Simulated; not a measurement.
# Blue phosphorene 6 layers from above and from the side

Blue phosphorene 6 layers; a = 3.248 Å in the plane. The picture shows the structure after relaxing cell and atoms with PBE with D3(BJ) dispersion.

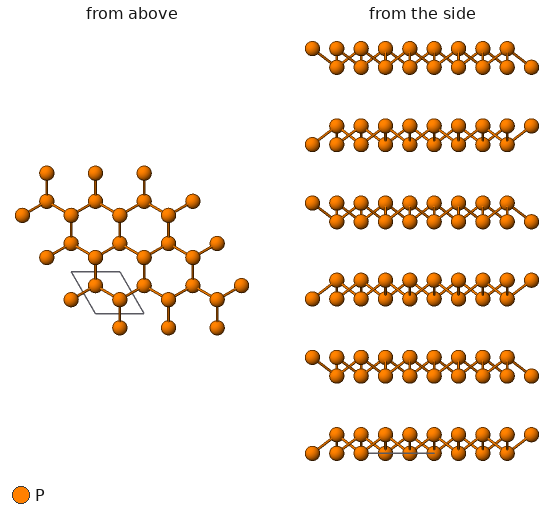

Six layers lie on one another. The gap between them, from the highest nuclei of one to the lowest of the next, measures 3.90 or 3.91 Å, and no bonds cross it. The closest atoms on its two sides are 3.91 Å apart. Each P has three P neighbours, 2.25 Å away.

The run (cell relaxation, PBE-D3(BJ), P, 12 atoms, k-mesh 12×12×1, cutoff 420 eV) took 4.8 min on 4 threads of Arm Neoverse V1, shared host.
